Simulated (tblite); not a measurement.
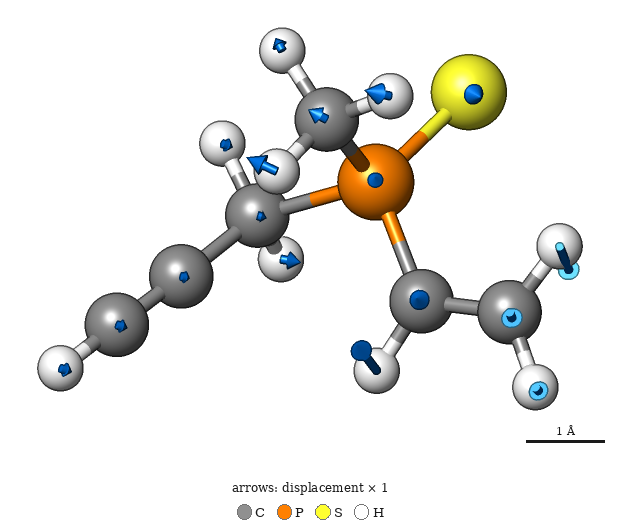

A relaxation of C₆H₉PS. The starting structure is drawn; blue arrows show the displacements, at their true length. The two geometries are superimposed by the best rigid fit.

The picture is a ball-and-stick view, seen at a tilt.

Method: tblite, GFN2-xTB geometry optimisation, gas phase. 

### Atoms of which element are displaced furthest, and by how much?

Hydrogen: up to 1.17 Å, against 0.44 Å for carbon.

### Describe the change and its energy.

The energy falls by 19.6 kJ/mol in 120 geometry steps. The atom that moves furthest after the best rigid fit is an H atom (1.17 Å). By element the largest moves are H 1.17 Å, C 0.44 Å, S 0.38 Å, P 0.22 Å. Among the contacts that change: C–P 1.762 → 1.819 Å, C–P 1.824 → 1.861 Å, P–S 1.963 → 1.937 Å, C–C 1.461 → 1.439 Å. Bond angles that change, for instance: C–C–H 117.1° → 123.4°, C–C–P 116.3° → 112.4°, P–C–C 124.1° → 120.2°. Groups turn about C–P by about 50°. Cost: 0.73 s on 1 thread of Intel(R) Xeon(R) 6975P-C, with other jobs on the host.
